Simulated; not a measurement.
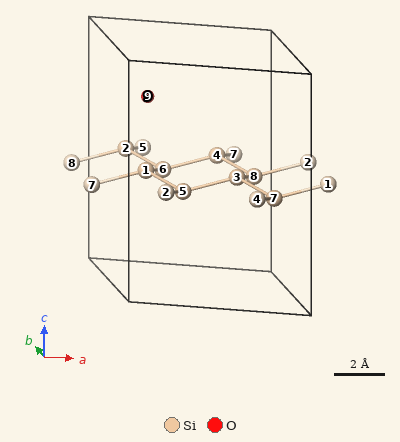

The structure (ball-and-stick view of the cell of the calculation, with the vacuum cut short, seen slightly off an axis; neighbours outside the cell are drawn fainter; atoms are numbered from 1 in the order of the input). An atom can appear more than once, as a periodic image.

**Single-point calculation of Si8O (part 1 of 3)**

System: Si8O (slab, 9 atoms in the cell).
Method: DFT PBE+D3(BJ), scalar-relativistic, plane waves, PAW, PAW set soft_1.

The run did not end well. Figures and captions count atoms from 1; the log counts them from 0 in places.

Output:
```
Engine: dft, aarch64-unknown-linux-gnu
Pseudopotentials: kind: paw
Pseudopotential: Si, paw, valence charge 4, recommended cutoff 420 eV (normal), [file]
Pseudopotential: O, paw, valence charge 6, recommended cutoff 420 eV (normal), [file]
Functional definition: PBE
  parameter kappa = 0.804
  parameter beta = 0.06672455060314922
  exchange = pbe_x(kappa = kappa, mu = beta*pi^2/3)
  correlation = pbe_c(beta = beta)
Crystal: 9 atoms, lattice volume = 911.298 Å³
Basis set: ecut = 420 eV, 17825 PW (Γ), exchange–correlation on 108×108×240 points (8 copies of the dense FFT grid, shifted against one another)
Bands: 29, of which v1, the nominal top of the filled ones, is band 19 counted from 1 (18 counted from 0)
Symmetry: 1 space group operations
k-points: 20 of 36 (time reversal used)
Non-local potential: Si, projectors of the file, l = 0: 2, l = 1: 2, l = 2: 1
Non-local potential: O, projectors of the file, l = 0: 2, l = 1: 2, l = 2: 1
PAW form: soft (Blöchl's): semilocal exchange-correlation on the pseudo side does not see the compensation charge
PAW one-centre angular grid: Si, 110 points (default); XC on 64 Gauss nodes
PAW one-centre angular grid: O, 110 points (default); XC on 64 Gauss nodes
Starting moments: Σ|m| = 2 μB on 1 of 9 sites
Initial wavefunctions: pseudopotential atomic-orbital guess
Functional: x = pbe(κ = 0.804, μ = 0.2195149727645171), c = pbe(β = 0.06672455060314922)
```

Timing: a run of the PBE+D3(BJ) single point behind this (9 atoms in its input) was stopped at its time limit after 11 min of wall time on one thread of Arm Neoverse V2, with a peak memory of 2.2 GiB. Command: `dft run input.yaml --threads 1 --pin off --max-ram 3072MiB --backend cpu --events-out ev --progress --plain --runs-dir out`. The host was shared with other jobs. The program was a development build.
